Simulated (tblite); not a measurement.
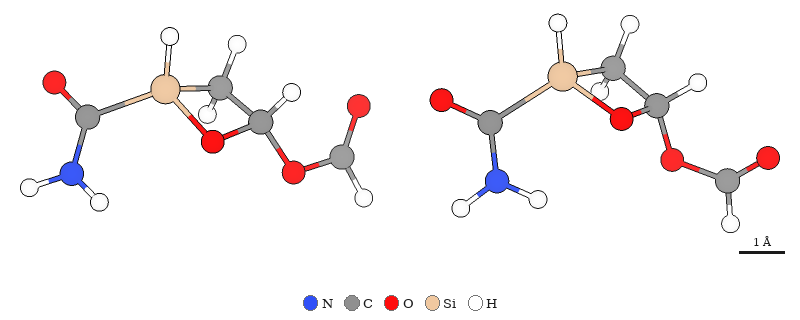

Two geometries of C4H7NO4Si, drawn at one scale. One is the start of a relaxation, the other its converged end. The picture is a ball-and-stick view, seen from a free direction.

Theory: GFN2-xTB geometry optimisation, gas phase (tblite 0.8.0). 

Q: Which geometry has the lower energy?

A: The right one is the relaxed one. After 154 geometry steps the energy has fallen by 0.454 eV. The largest move after the best rigid fit is that of an O atom, 1.73 Å. By element the largest moves are O 1.73 Å, H 1.24 Å, C 0.76 Å, N 0.68 Å, Si 0.29 Å. Among the contacts that change: C–Si 1.860 → 1.914 Å, C–O 1.457 → 1.410 Å, C–C 1.563 → 1.525 Å, C–O 1.363 → 1.329 Å. Bond angles that change, for instance: O–C–Si 116.8° → 121.6°, C–C–O 96.8° → 101.1°, C–Si–C 116.8° → 120.9°. Among other motions, torsion angles change about C–O by about 70°, C–Si by about 40°.

Cost: the GFN2-xTB geometry optimisation behind this (17 atoms in its input) took 3.8 s on one thread of Intel Xeon at 2.5 GHz, with a peak memory of 0.18 GiB. The host was shared with other jobs, which can slow a run.
